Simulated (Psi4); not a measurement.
**C6H6 (fulvene): HF/STO-3G**

Aim: the vertical singlet–triplet gap of C6H6 (fulvene) at HF/STO-3G, from 2 runs. 

The calculation is run with Psi4 1.11.

3 further runs of the same task are left out: 2 that didn't finish, 1 set aside as unsound or not needed.

## 1. The structure to begin with

The species is C6H6 (12 atoms), meant as a singlet with charge 0. SMILES: `C=C1C=CC=C1`. The shape is that of a PBE0-D4/def2-TZVP optimisation.

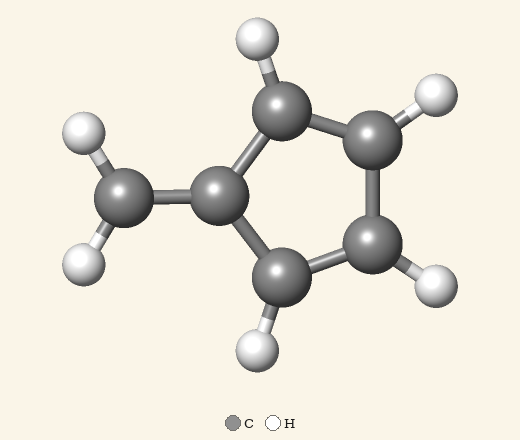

Viewed from a chosen angle; carbon grey, hydrogen white.

## 2. The energy at HF/STO-3G

The input, c6h6.dat:

```
memory 1600 mb

molecule {
  0 1
  C     -1.54598494    -3.01902646     1.71322570
  C     -0.51003708    -1.01629471     0.57731133
  C      1.23380219     0.81333812     1.70566680
  C      1.82320777     2.52750869    -0.07880158
  C      0.49416338     1.88481284    -2.42395170
  C     -0.89119484    -0.21429494    -2.04411675
  H     -2.82211699    -4.27040310     0.71148189
  H     -1.14404020    -3.45857675     3.67381656
  H      1.89426147     0.74568593     3.63658895
  H      3.07061598     4.13150823     0.14475302
  H      0.62965674     2.95099632    -4.16287768
  H     -2.08701353    -1.17956705    -3.38884586
  units bohr
  symmetry c1
}

set {
  basis         STO-3G
  reference     rhf
  puream        true
  e_convergence 1e-09
  d_convergence 1e-08
  scf_type      pk
}

e_tot, wfn = energy("scf", return_wfn=True)
oeprop(wfn, "LOWDIN_CHARGES", "MAYER_INDICES", "DIPOLE", title="SCF")
```

Started as:

```console
$ psi4 -i c6h6.dat -o c6h6.out -n 1
```

c6h6.out:

```text
[...]
  Running in c1 symmetry.
[...]
  Nuclear repulsion =  201.663546934606927
[...]
  Multiplicity = 1
[...]
  Nalpha       = 21
  Nbeta        = 21
[...]
    Number of basis functions: 36
[...]
   @RHF iter   1:  -227.80641770755796   -4.09871e+00   3.31020e-03 DIIS/ADIIS
[...]
   @RHF iter  11:  -227.82070915352261   -3.04112e-12   7.84433e-09 DIIS
[...]
    Orbital Energies [Eh]
    ---------------------
    Doubly Occupied:
       1A    -11.043632     2A    -11.034880     3A    -11.015336
       4A    -11.015206     5A    -11.008290     6A    -11.008191
       7A     -1.102596     8A     -0.969574     9A     -0.909138
      10A     -0.802236    11A     -0.689542    12A     -0.673118
      13A     -0.635202    14A     -0.563459    15A     -0.505816
      16A     -0.487269    17A     -0.459075    18A     -0.456720
      19A     -0.429012    20A     -0.286222    21A     -0.247923
[...]
  @RHF Final Energy:  -227.82070915352261
   => Energetics <=
    Nuclear Repulsion Energy =            201.6635469346069272
    One-Electron Energy =                -708.2836392917247395
    Two-Electron Energy =                 278.7993832035951982
    Total Energy =                       -227.8207091535226141
[...]
 Multipole Moments:
 ------------------------------------------------------------------------------------
     Multipole            Electronic (a.u.)      Nuclear  (a.u.)        Total (a.u.)
 ------------------------------------------------------------------------------------
 L = 1.  Multiply by 2.5417464519 to convert [e a0] to [Debye]
 Dipole X            :          0.3818422           -0.4862972           -0.1044550
 Dipole Y            :          0.7390649           -0.9411144           -0.2020495
 Dipole Z            :         -0.4188790            0.5334308            0.1145518
 Magnitude           :                                                    0.2546703
[...]
```

Run time: 2.5 s. Hardware: 1 thread of AMD EPYC 7R43 (Zen 3), shared host; peak memory 0.18 GiB.

## 3. The triplet: energy and forces at UHF/STO-3G

The input, input.dat:

```
memory 1600 mb

molecule mol {
  0 3
  C     -1.54598494    -3.01902646     1.71322570
  C     -0.51003708    -1.01629471     0.57731133
  C      1.23380219     0.81333812     1.70566680
  C      1.82320777     2.52750869    -0.07880158
  C      0.49416338     1.88481284    -2.42395170
  C     -0.89119484    -0.21429494    -2.04411675
  H     -2.82211699    -4.27040310     0.71148189
  H     -1.14404020    -3.45857675     3.67381656
  H      1.89426147     0.74568593     3.63658895
  H      3.07061598     4.13150823     0.14475302
  H      0.62965674     2.95099632    -4.16287768
  H     -2.08701353    -1.17956705    -3.38884586
  units au
  symmetry c1
}

set globals {
  reference     uhf
  puream        true
  e_convergence 1e-09
  d_convergence 1e-08
  scf_type      pk
  maxiter       200
}

result, w = gradient('hf/STO-3G', return_wfn=True)
oeprop(w, 'WIBERG_LOWDIN_INDICES', 'MULLIKEN_CHARGES', 'QUADRUPOLE')
print_variables()
```

Started as:

```console
$ psi4 -n 1 input.dat output.dat
```

output.dat:

```text
[...]
  Running in c1 symmetry.
[...]
  Nuclear repulsion =  201.663546934606927
[...]
  Multiplicity = 3
[...]
  Nalpha       = 22
  Nbeta        = 20
[...]
    Number of basis functions: 36
[...]
   @UHF iter   1:  -227.69459703110857   -3.98689e+00   5.41071e-03 DIIS/ADIIS
[...]
   @UHF iter  17:  -227.76221341198396   -2.21689e-12   9.16378e-09 DIIS
[...]
   @S^2 Observed:                2.225541844E+00
[...]
    Orbital Energies [Eh]
    ---------------------
    Alpha Occupied:
       1A    -11.041527     2A    -11.041437     3A    -11.022401
       4A    -11.022319     5A    -11.002062     6A    -10.998611
       7A     -1.128864     8A     -0.968737     9A     -0.959841
      10A     -0.820843    11A     -0.705553    12A     -0.693551
      13A     -0.629181    14A     -0.549339    15A     -0.527226
      16A     -0.523254    17A     -0.490745    18A     -0.465971
      19A     -0.432378    20A     -0.364015    21A     -0.362994
      22A     -0.162165
    Alpha Virtual:
      23A      0.321371    24A      0.423205    25A      0.594025
[...]
  @UHF Final Energy:  -227.76221341198396
   => Energetics <=
    Nuclear Repulsion Energy =            201.6635469346069272
    One-Electron Energy =                -708.1104647696333814
    Two-Electron Energy =                 278.6847044230424899
    Total Energy =                       -227.7622134119839643
  UHF NO Occupations:
  HONO-2 :   20  A 1.8958246
  HONO-1 :   21  A 1.0000000
[...]
  -Total Gradient:
     Atom            X                  Y                   Z
    ------   -----------------  -----------------  -----------------
       1        0.033593158127     0.064974109349    -0.036913097846
       2       -0.026522552981    -0.051176017043     0.028964160335
       3        0.050913028229     0.107274565441    -0.073533343617
       4        0.021994674215    -0.077162968501     0.212298000992
       5       -0.143347823784    -0.157152141258    -0.079356341569
       6        0.063424309498     0.113353695861    -0.051495127074
       7       -0.002340170351    -0.001397538560    -0.003640996756
       8        0.002007546960     0.000680209971     0.004109602569
       9       -0.000165136397    -0.000002617821    -0.000432963790
      10        0.001028760925     0.000658376831     0.001500089419
      11       -0.000794975538    -0.000215168114    -0.001755994116
      12        0.000209181099     0.000165493845     0.000256011452
[...]
 Multipole Moments:
 ------------------------------------------------------------------------------------
     Multipole            Electronic (a.u.)      Nuclear  (a.u.)        Total (a.u.)
 ------------------------------------------------------------------------------------
 L = 1.  Multiply by 2.5417464519 to convert [e a0] to [Debye]
 Dipole X            :          0.5604972           -0.4862972            0.0742000
 Dipole Y            :          1.0843739           -0.9411144            0.1432595
 Dipole Z            :         -0.6147067            0.5334308           -0.0812759
 Magnitude           :                                                    0.1806508
 L = 2.  Multiply by 1.3450342976 to convert [e a0^2] to [Debye ang]
 Quadrupole XX       :       -102.8997246           78.0192084          -24.8805163
 Quadrupole XY       :       -104.8479157          105.5966407            0.7487250
[...]
  Mulliken Charges: (a.u.)
   Center  Symbol    Alpha    Beta     Spin     Total
       1     C     3.55985  2.57776  0.98209 -0.13761
       2     C     2.63500  3.38488 -0.74987 -0.01988
       3     C     3.48498  2.55328  0.93170 -0.03826
       4     C     3.09035  2.97920  0.11115 -0.06955
       5     C     3.09039  2.97916  0.11122 -0.06955
       6     C     3.48492  2.55333  0.93159 -0.03825
       7     H     0.43617  0.51166 -0.07549  0.05217
       8     H     0.43617  0.51167 -0.07550  0.05216
       9     H     0.42897  0.49984 -0.07087  0.07118
      10     H     0.46212  0.47468 -0.01257  0.06320
      11     H     0.46211  0.47469 -0.01257  0.06320
[...]
```

Run time: 3.3 s. Hardware: 1 thread of AMD EPYC 7R43 (Zen 3), shared host; peak memory 0.18 GiB.

## 4. What came out

At HF/STO-3G:

| quantity | value |
| --- | --- |
| singlet: total energy | -227.82071 Eh |
| singlet: dipole moment | 0.65 D |
| singlet: HOMO energy | -6.75 eV |
| singlet: LUMO energy | 4.93 eV |
| singlet: HOMO–LUMO gap | 11.68 eV |
| triplet: total energy | -227.76221 Eh |
| triplet: dipole moment | 0.46 D |
| triplet: HOMO energy (highest over α and β) | -4.41 eV |
| triplet: LUMO energy (lowest over α and β) | 3.35 eV |
| triplet: ⟨S²⟩ | 2.226 |
| triplet: largest force on an atom | 11.674 eV/Å |
| vertical energy of the triplet above the singlet | 1.592 eV |

At this shape the triplet lies 1.59 eV (154 kJ/mol) above the singlet. In a minimal basis such a difference can be off by several eV, whatever the method. ⟨S²⟩ (triplet) is 2.23 where a pure triplet has 2.00: the reference is spin-contaminated. Mulliken charges (triplet) run from -0.14 on C1 to +0.07 on H9; they depend strongly on the basis.
